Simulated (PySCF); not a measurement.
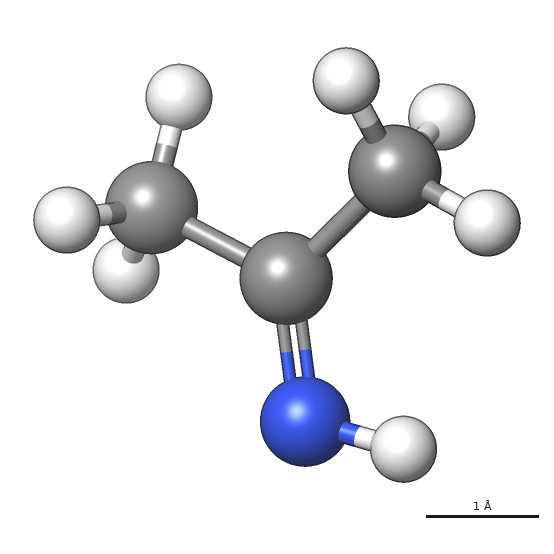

Ball-and-stick drawing of a structure. Multiple sticks mark multiple bonds (one Kekulé form). Colours: carbon grey, nitrogen blue, hydrogen white.

Geometry: a frame of a GFN2-xTB molecular-dynamics simulation, not a minimum.

What does the picture show?

The molecule is C₃H₇N. As SMILES it reads `CC(C)=N`. It has no ring. Among its groups: imine. Coordination: 2 C tetrahedral; 1 C trigonal planar; 1 N bent.

The PBE0/pcSseg-1 NMR shielding run behind this (11 atoms in its input) needed 23 s (wall time) on one thread (processor not recorded).
